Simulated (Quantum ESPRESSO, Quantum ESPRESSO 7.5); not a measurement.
## Hf2CO2 MXene, 1 layer, stepped through biaxial strain

What law, if any, do the results for Hf2CO2 MXene, 1 layer follow against biaxial strain?

Calculated with Quantum ESPRESSO 7.5; plane-wave DFT, PBE, GBRV ultrasoft pseudopotentials.

## (1) Starting point

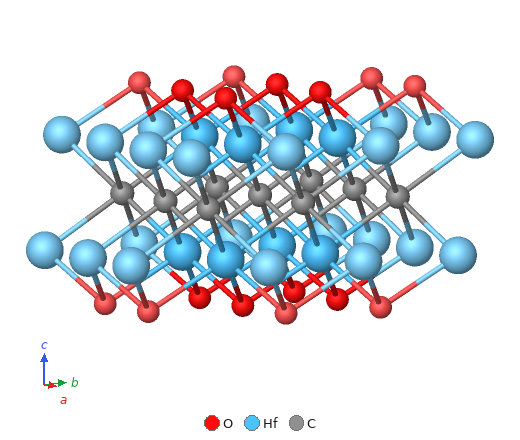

The starting structure, seen from the side, with the c axis up (oxygen red, hafnium blue, carbon grey). 2×2×1 cells are drawn. Some periodic images of atoms are drawn too.

The cell holds 5 atoms: 2 O, 2 Hf and 1 C. Its edges and angles: a = 3.289 Å, b = 3.289 Å, c = 19.953 Å, α = 90.0°, β = 90.0°, γ = 120.0°. It derives from Hf2CO2. Vacuum lies along c.

Set-up: Cell and atoms are first relaxed; each strained cell is then held and the atoms relax in it. A periodic run with 15 Å of vacuum in the starting cell gives the vacuum levels, and bands follow along a path.

Members -2, -1, 0, 1 and 2 took the same steps and show in the table alone.

## (2) Variable-cell relaxation of the reference

What the set-up leaves free in this member is relaxed.

The input, ref.relax.in:

```
&control
  prefix = 'ref.relax'
  outdir = './out'
  pseudo_dir = './pseudo'
  nstep = 80
  forc_conv_thr = 0.0004
  calculation = 'vc-relax'
  etot_conv_thr = 1e-06
/
&system
  ibrav = 0
  nat = 5
  ntyp = 3
  ecutwfc = 50
  ecutrho = 250
  occupations = 'smearing'
  smearing = 'fd'
  degauss = 0.004
/
&electrons
  conv_thr = 1e-09
  mixing_beta = 0.4
  electron_maxstep = 120
  mixing_mode = 'plain'
/
&ions
/
&cell
  cell_dofree = '2Dxy'
  press_conv_thr = 0.3
/
ATOMIC_SPECIES
  O   15.9990  o_pbe_v1.2.uspp.F.UPF
  Hf  178.4900  hf_pbe_v1.uspp.F.UPF
  C   12.0110  c_pbe_v1.2.uspp.F.UPF
CELL_PARAMETERS angstrom
  3.28900000000000 0.00000000000000 0.00000000000000
  -1.64450000000000 2.84835755304702 0.00000000000000
  0.00000000000000 0.00000000000000 19.95294679561928
ATOMIC_POSITIONS crystal
  O   0.333333333300 0.666666666700 0.375884328106
  Hf  0.666666666700 0.333333333300 0.434959392856
  C   0.000000000000 0.000000000000 0.500000000000
  Hf  0.333333333300 0.666666666700 0.565040607144
  O   0.666666666700 0.333333333300 0.624115671894
K_POINTS automatic
  12 12 1 0 0 0
```

Command:

```console
$ OMP_NUM_THREADS=1 mpirun -n 4 pw.x -nk 4 -in ref.relax.in > ref.relax.out
```

What it wrote:

```text
Program PWSCF v.7.5 starts
[citation notice left out]

     Parallel version (MPI & OpenMP), running on       4 processor cores
     Number of MPI processes:                 4
     Threads/MPI process:                     1

     MPI processes distributed on     1 nodes
[...]
Current dimensions of program PWSCF are:
     Max number of different atomic species (ntypx) = 10
     Max number of k-points (npk) =  40000
     Max angular momentum in pseudopotentials (lmaxx) =  4
     Message from routine setup:
     using ibrav=0 with symmetry is DISCOURAGED, use correct ibrav instead

     K-points division:     npool     =       4
     Subspace diagonalization in iterative solution of the eigenvalue problem:
     a serial algorithm will be used

     G-vector sticks info
     --------------------
     sticks:   dense  smooth     PW     G-vecs:    dense   smooth      PW
     Sum         673     517    163                84285    60025    9987

     Using Slab Decomposition

     bravais-lattice index     =            0
     lattice parameter (alat)  =       6.2153  a.u.
     unit-cell volume          =    1261.4267 (a.u.)^3
     number of atoms/cell      =            5
     number of atomic types    =            3
     number of electrons       =        40.00
     number of Kohn-Sham states=           24
     kinetic-energy cutoff     =      50.0000  Ry
     charge density cutoff     =     250.0000  Ry
     scf convergence threshold =      1.0E-09
     mixing beta               =       0.4000
     number of iterations used =            8  plain     mixing
     energy convergence thresh.=      1.0E-06
     force convergence thresh. =      4.0E-04
     press convergence thresh. =      3.0E-01
     Exchange-correlation= SLA  PW   PBE  PBE
                           (   1   4   3   4   0   0   0)
     nstep                     =           80

     celldm(1)=   6.215309  celldm(2)=   0.000000  celldm(3)=   0.000000
     celldm(4)=   0.000000  celldm(5)=   0.000000  celldm(6)=   0.000000

     crystal axes: (cart. coord. in units of alat)
               a(1) = (   1.000000   0.000000   0.000000 )
               a(2) = (  -0.500000   0.866025   0.000000 )
               a(3) = (   0.000000   0.000000   6.066569 )

     reciprocal axes: (cart. coord. in units 2 pi/alat)
               b(1) = (  1.000000  0.577350 -0.000000 )
               b(2) = (  0.000000  1.154701  0.000000 )
               b(3) = (  0.000000 -0.000000  0.164838 )

     PseudoPot. # 1 for O  read from file:
     ./pseudo/o_pbe_v1.2.uspp.F.UPF
     Pseudo is Ultrasoft + core correction, Zval =  6.0
     Generated by new atomic code, or converted to UPF format
     Using radial grid of  737 points,  5 beta functions with:
                l(1) =   0
                l(2) =   0
                l(3) =   1
                l(4) =   1
                l(5) =   2
     Q(r) pseudized with  8 coefficients,  rinner =    0.900   0.900   0.900
                                                       0.900   0.900

     PseudoPot. # 2 for Hf read from file:
     ./pseudo/hf_pbe_v1.uspp.F.UPF
     Pseudo is Ultrasoft + core correction, Zval = 12.0
     Generated by new atomic code, or converted to UPF format
     Using radial grid of  921 points,  8 beta functions with:
                l(1) =   0
                l(2) =   0
                l(3) =   0
                l(4) =   1
                l(5) =   1
                l(6) =   2
                l(7) =   2
                l(8) =   3
     Q(r) pseudized with  6 coefficients,  rinner =    1.200   1.200   1.200
                                                       1.200   1.200   1.200
                                                       1.200

     PseudoPot. # 3 for C  read from file:
     ./pseudo/c_pbe_v1.2.uspp.F.UPF
     Pseudo is Ultrasoft + core correction, Zval =  4.0
     Generated by new atomic code, or converted to UPF format
     Using radial grid of  721 points,  4 beta functions with:
                l(1) =   0
                l(2) =   0
                l(3) =   1
                l(4) =   1
     Q(r) pseudized with  8 coefficients,  rinner =    1.100   1.100   1.100

     atomic species   valence    mass     pseudopotential
     O                 6.00    15.99900     O ( 1.00)
     Hf               12.00   178.49000     Hf( 1.00)
     C                 4.00    12.01100     C ( 1.00)

     12 Sym. Ops., with inversion, found

   Cartesian axes

     site n.     atom                  positions (alat units)
         1        O      tau(   1) = (  -0.0000000   0.5773503   2.2803284  )
         2        Hf     tau(   2) = (   0.5000000   0.2886751   2.6387113  )
         3        C      tau(   3) = (   0.0000000   0.0000000   3.0332847  )
         4        Hf     tau(   4) = (  -0.0000000   0.5773503   3.4278581  )
         5        O      tau(   5) = (   0.5000000   0.2886751   3.7862410  )

     number of k points=    19  Fermi-Dirac smearing, width (Ry)=  0.0040
                       cart. coord. in units 2pi/alat
        k(    1) = (   0.0000000   0.0000000   0.0000000), wk =   0.0138889
        k(    2) = (   0.0000000   0.0962250   0.0000000), wk =   0.0833333
        k(    3) = (   0.0000000   0.1924501   0.0000000), wk =   0.0833333
        k(    4) = (   0.0000000   0.2886751   0.0000000), wk =   0.0833333
        k(    5) = (   0.0000000   0.3849002   0.0000000), wk =   0.0833333
        k(    6) = (   0.0000000   0.4811252   0.0000000), wk =   0.0833333
        k(    7) = (   0.0000000  -0.5773503   0.0000000), wk =   0.0416667
        k(    8) = (   0.0833333   0.1443376   0.0000000), wk =   0.0833333
        k(    9) = (   0.0833333   0.2405626   0.0000000), wk =   0.1666667
        k(   10) = (   0.0833333   0.3367877   0.0000000), wk =   0.1666667
[...]
k(   19) = (   0.3333333   0.5773503   0.0000000), wk =   0.0277778

     Dense  grid:    84285 G-vectors     FFT dimensions: (  32,  32, 192)

     Smooth grid:    60025 G-vectors     FFT dimensions: (  27,  27, 180)

     Estimated max dynamical RAM per process >     228.92 MB

     Estimated total dynamical RAM >     853.93 MB

     Check: negative core charge=   -0.000007

     Initial potential from superposition of free atoms

     starting charge      36.0000, renormalised to      40.0000

     negative rho (up, down):  2.420E-01 0.000E+00
     Starting wfcs are   38 randomized atomic wfcs

     total cpu time spent up to now is        2.3 secs

     per-process dynamical memory:    96.6 Mb

     Self-consistent Calculation

     iteration #  1     ecut=    50.00 Ry     beta= 0.40
[...]
Gradient error          =      1.8E-02 Ry/Bohr
     Cell gradient error     =      1.0E-01 kbar

     number of scf cycles    =   3
     number of bfgs steps    =   2

     enthalpy           old  =    -394.5694122611 Ry
     enthalpy           new  =    -394.5746911949 Ry

     CASE: enthalpy          _new < enthalpy          _old

     new trust radius        =       0.0204520539 bohr
     new conv_thr            =       0.0000000005 Ry

     new unit-cell volume =   1236.40417 a.u.^3 (   183.21620 Ang^3 )
     density =      3.63427 g/cm^3

CELL_PARAMETERS (angstrom)
   3.256215145   0.000000000   0.000000000
  -1.628107573   2.819965036   0.000000000
   0.000000000   0.000000000  19.952946796

ATOMIC_POSITIONS (crystal)
O                0.3333333333        0.6666666667        0.3814625952
Hf               0.6666666667        0.3333333333        0.4293086767
C                0.0000000000        0.0000000000        0.5000000000
Hf               0.3333333333        0.6666666667        0.5706913233
O                0.6666666667        0.3333333333        0.6185374048

[...]
NEW-OLD atomic charge density approx. for the potential
     New effective cutoffs (rho, wfc):  254.98   51.01

     Check: negative core charge=   -0.000006

     negative rho (up, down):  2.332E-01 0.000E+00

     total cpu time spent up to now is       97.3 secs

     per-process dynamical memory:   137.4 Mb

[...]
!    total energy              =    -394.57563034 Ry
[...]
Total force =     0.026516     Total SCF correction =     0.000070
[...]
number of bfgs steps    =   3
[...]
WARNING: bfgs curvature condition failed, Theta= 0.999
     new trust radius        =       0.0224972593 bohr
[...]
!    total energy              =    -394.57648106 Ry
[...]
Total force =     0.019421     Total SCF correction =     0.000066
[...]
number of bfgs steps    =   4
[...]
new trust radius        =       0.0337458890 bohr
[...]
!    total energy              =    -394.57732438 Ry
[...]
Total force =     0.009786     Total SCF correction =     0.000040
[...]
number of bfgs steps    =   5
[...]
new trust radius        =       0.0446151120 bohr
[...]
!    total energy              =    -394.57776498 Ry
[...]
Total force =     0.003173     Total SCF correction =     0.000000
[...]
number of bfgs steps    =   6
[...]
new trust radius        =       0.0054755440 bohr
[...]
!    total energy              =    -394.57780978 Ry
[...]
Total force =     0.002453     Total SCF correction =     0.000015
[...]
number of bfgs steps    =   7
[...]
new trust radius        =       0.0060230984 bohr
[...]
Self-consistent Calculation

     iteration #  1     ecut=    50.00 Ry     beta= 0.40
     Davidson diagonalization with overlap
     ethr =  1.00E-06,  avg # of iterations =  2.0

     Threshold (ethr) on eigenvalues was too large:
     Diagonalizing with lowered threshold

     Davidson diagonalization with overlap
     ethr =  1.37E-08,  avg # of iterations =  4.4

     negative rho (up, down):  2.304E-01 0.000E+00

     total cpu time spent up to now is      242.3 secs

     total energy              =    -394.57783791 Ry
     estimated scf accuracy    <       0.00000841 Ry

[...]
iteration #  8     ecut=    50.00 Ry     beta= 0.40
[...]
negative rho (up, down):  2.304E-01 0.000E+00

[...]
End of self-consistent calculation

          k = 0.0000 0.0000 0.0000 (  7399 PWs)   bands (ev):

   -60.8727 -60.8570 -29.8302 -29.5521 -29.3470 -29.3470 -29.3206 -29.3206
   -17.7203 -17.6228  -9.4117  -4.7507  -4.1248  -4.1248  -3.7891  -3.7891
    -3.3814  -0.5528   0.8655   0.8655   3.1698   3.1698   3.4922   4.8346

          k =-0.0000 0.0968 0.0000 (  7448 PWs)   bands (ev):

   -60.8704 -60.8552 -29.8171 -29.5586 -29.3837 -29.3671 -29.3580 -29.3276
   -17.6716 -17.5861  -9.4066  -4.7171  -4.1226  -4.0595  -3.8683  -3.7444
    -3.2627  -0.3939   0.2825   0.6185   3.0960   3.4836   3.6399   4.8532

          k =-0.0000 0.1936 0.0000 (  7474 PWs)   bands (ev):

   -60.8640 -60.8502 -29.7806 -29.6060 -29.4972 -29.4464 -29.3868 -29.3476
   -17.5490 -17.4928  -9.3587  -4.6994  -4.0625  -3.8994  -3.8889  -3.6306
    -3.0405  -0.8060  -0.1669   0.1771   2.7154   4.0566   4.0577   4.8686

          k =-0.0000 0.2903 0.0000 (  7504 PWs)   bands (ev):

   -60.8552 -60.8435 -29.7385 -29.7262 -29.6606 -29.4715 -29.4246 -29.3759
   -17.4065 -17.3822  -9.2045  -4.7632  -3.9758  -3.6838  -3.6571  -3.4963
    -3.0567  -1.5656  -0.2981  -0.1554   2.3972   4.4159   4.5685   5.1776

          k =-0.0000 0.3871 0.0000 (  7536 PWs)   bands (ev):

   -60.8462 -60.8371 -29.8859 -29.8212 -29.6670 -29.4767 -29.4614 -29.4048
   -17.2947 -17.2886  -8.9184  -4.8409  -4.1777  -3.5363  -3.3767  -3.3681
    -3.1277  -1.7864  -0.5715  -0.2929   2.1442   4.5271   5.1245   5.3758

          k =-0.0000 0.4839 0.0000 (  7524 PWs)   bands (ev):

   -60.8392 -60.8327 -29.9970 -29.9317 -29.6173 -29.4878 -29.4835 -29.4262
   -17.2408 -17.2214  -8.5776  -5.1441  -4.4364  -3.4838  -3.2865  -3.0981
    -2.9076  -2.0073  -0.6437  -0.2917   1.9626   4.4824   5.5413   5.6835

[...]
the Fermi energy is     1.3587 ev

!    total energy              =    -394.57784080 Ry
     estimated scf accuracy    <          1.6E-11 Ry
     smearing contrib. (-TS)   =      -0.00000029 Ry
     internal energy E=F+TS    =    -394.57784051 Ry

     The total energy is F=E-TS. E is the sum of the following terms:
     one-electron contribution =   -1928.73428068 Ry
     hartree contribution      =     967.72553299 Ry
     xc contribution           =    -169.88135078 Ry
     ewald contribution        =     736.31225795 Ry

     convergence has been achieved in   8 iterations

     negative rho (up, down):  2.304E-01 0.000E+00

     Forces acting on atoms (cartesian axes, Ry/au):

     atom    1 type  1   force =    -0.00000000    0.00000000   -0.00000337
     atom    2 type  2   force =     0.00000000    0.00000000   -0.00074682
     atom    3 type  3   force =     0.00000000    0.00000000    0.00000000
     atom    4 type  2   force =     0.00000000    0.00000000    0.00074682
     atom    5 type  1   force =     0.00000000    0.00000000    0.00000337

     Total force =     0.001056     Total SCF correction =     0.000019

     Computing stress (Cartesian axis) and pressure

     negative rho (up, down):  2.304E-01 0.000E+00
          total   stress  (Ry/bohr**3)                   (kbar)     P=        0.97
   0.00000767   0.00000000   0.00000000            1.13        0.00        0.00
   0.00000000   0.00000767   0.00000000            0.00        1.13        0.00
   0.00000000   0.00000000   0.00000449            0.00        0.00        0.66

     Energy error            =      3.1E-05 Ry
     Gradient error          =      7.5E-04 Ry/Bohr
     Cell gradient error     =      1.1E+00 kbar

     number of scf cycles    =   9
     number of bfgs steps    =   8

     enthalpy           old  =    -394.5778097759 Ry
     enthalpy           new  =    -394.5778408030 Ry

     CASE: enthalpy          _new < enthalpy          _old

     new trust radius        =       0.0041370077 bohr
     new conv_thr            =            1.9E-11 Ry

     new unit-cell volume =   1248.40575 a.u.^3 (   184.99465 Ang^3 )
     density =      3.59934 g/cm^3

CELL_PARAMETERS (angstrom)
   3.271980756   0.000000000   0.000000000
  -1.635990378   2.833618455   0.000000000
   0.000000000   0.000000000
```

Elapsed: 5.7 min, on 4 MPI ranks of Arm Neoverse V1, shared host; peak memory 1.1 GiB; 23 min of CPU time.

Step by step:

```
step  energy less that of the first step (eV)  largest force (eV/Å)  volume (Å³)
   1                                   0.0000                4.6573       186.92
   2                                  -0.8570                1.2331       184.76
   3                                  -0.9289                0.4677       183.34
   4                                  -0.9416                0.3887       183.22
   5                                  -0.9532                0.2726       183.26
   6                                  -0.9647                0.1329       183.53
   7                                  -0.9707                0.0563       184.18
   8                                  -0.9713                0.0445       184.46
   9                                  -0.9717                0.0192       184.78
  10                                  -0.9718                0.0005       184.99
  11                                  -0.9718                0.0002       185.00
  12                                  -0.9721                0.0020       185.00
```

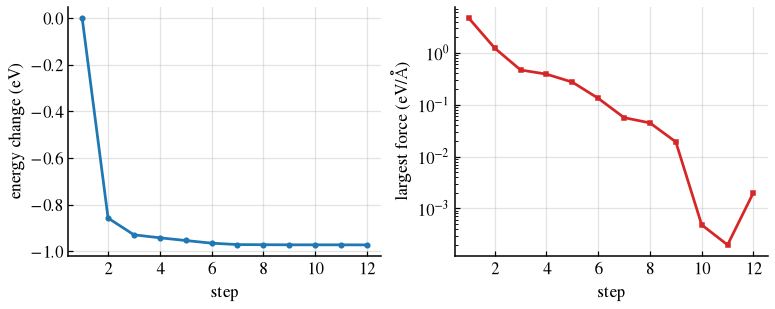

Energy and largest force along the relaxation.

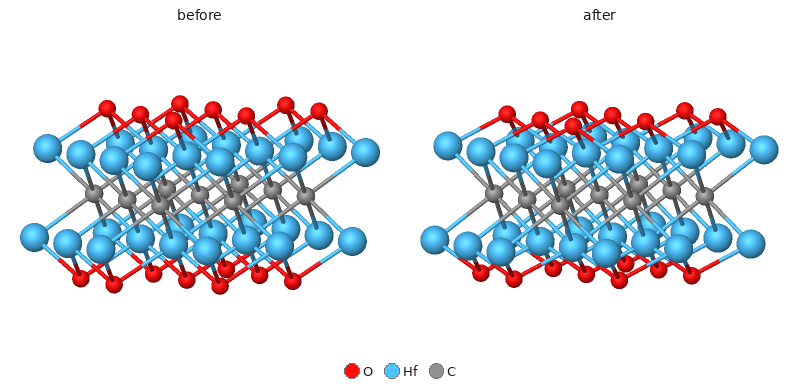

Before and after, at one scale.

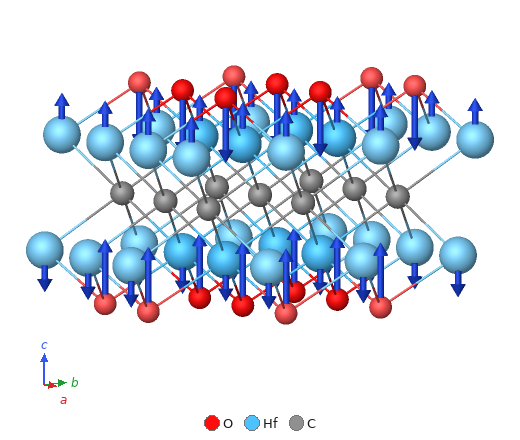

Displacements in the relaxation, exaggerated, measured against the changing cell; the longest in the cell stands for 0.17 Å. 2×2×1 cells are drawn. Some periodic images of atoms are drawn too.

```
cell as run  before  after  change
      a (Å)   3.289  3.272  -0.5 %
      b (Å)   3.289  3.272  -0.5 %
```

The atoms that moved most (Å, along periodic axes as changes of fractional coordinates times the final cell, across vacuum about the mean position):

```
atom     dx     dy      dz  length
  O1  0.000  0.000   0.168   0.168
  O5  0.000  0.000  -0.168   0.168
 Hf4  0.000  0.000   0.081   0.081
 Hf2  0.000  0.000  -0.081   0.081
```

Final coordinates:

```xyz
5
Lattice="3.2720 0.0000 0.0000 -1.6360 2.8336 0.0000 0.0000 0.0000 19.9529" Properties=species:S:1:pos:R:3
O     0.0000    1.8891    7.6684
Hf    1.6360    0.9445    8.5980
C     0.0000    0.0000    9.9765
Hf    0.0000    1.8891   11.3549
O     1.6360    0.9445   12.2846
```

 The last row is no step: it is a fresh SCF in the final cell with a new plane-wave basis, -0 meV from the row before.

This step gave:

| Item | Value |
| --- | --- |
| free energy | -5368.5054 eV |
| Fermi energy | 1.361 eV |

(Continued in part 2 of 7.)

[Logs are printed without paths, hosts, clocks, repeated set-up lines and the standing remarks that a program may print on its own settings, such as how far it seeks lower states.]

[Hosts, paths, dates, database ids (printed as entryN), source tags and the programs' standing remarks are cut or masked in the printed files.]

[Maps of the electrostatic potential energy from the unnamed code leave out the sawtooth potential of an applied field or a dipole correction, so their vacuum need not be flat; planar profiles and work functions include it.]
